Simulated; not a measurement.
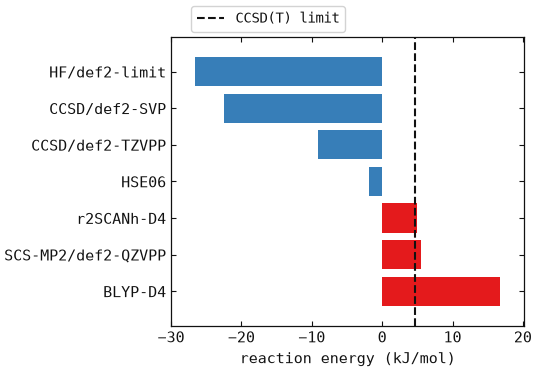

Electronic reaction energy of GeAsH₅S₂ ([GeH3][S]S[AsH2]) + H₂ ([H][H]) → AsH₃ ([AsH3]) + GeH₄S₂ (S[S][GeH3]) (SMILES in brackets) at several levels (functionals in def2-TZVPP unless a basis is named), isolated molecules at PBE0-D4 triple-zeta geometries, minima by their frequencies, no zero-point or thermal terms. The line is frozen-core CCSD(T) at the basis limit (MP2 extrapolated from triple and quadruple zeta, plus CCSD(T) less MP2 in a smaller set). No dispersion term is added to HSE06. The distance of CCSD/def2-SVP, CCSD/def2-TZVPP and SCS-MP2/def2-QZVPP to the limit includes basis error. The limit lies 6.3 kJ/mol from CCSD(T)/def2-TZVPP, so the line itself is uncertain by a part of that.

> What do zero-point energy and temperature add?

Zero-point change 9.7 kJ/mol; at 298.15 K and 1 bar the CCSD(T) limit plus thermal terms gives an enthalpy of reaction of 9.7 and a free energy of 2.3 kJ/mol (harmonic PBE0-D4 modes, ideal gas).

> What range do the values span, the line included?

From −26.5 kJ/mol (HF/def2-limit) to 16.8 kJ/mol (BLYP-D4).

Caveats: no scalar relativity up to krypton; outer-core shells are correlated without core-valence functions, which makes the correlated values less sure; one conformer of each flexible molecule.
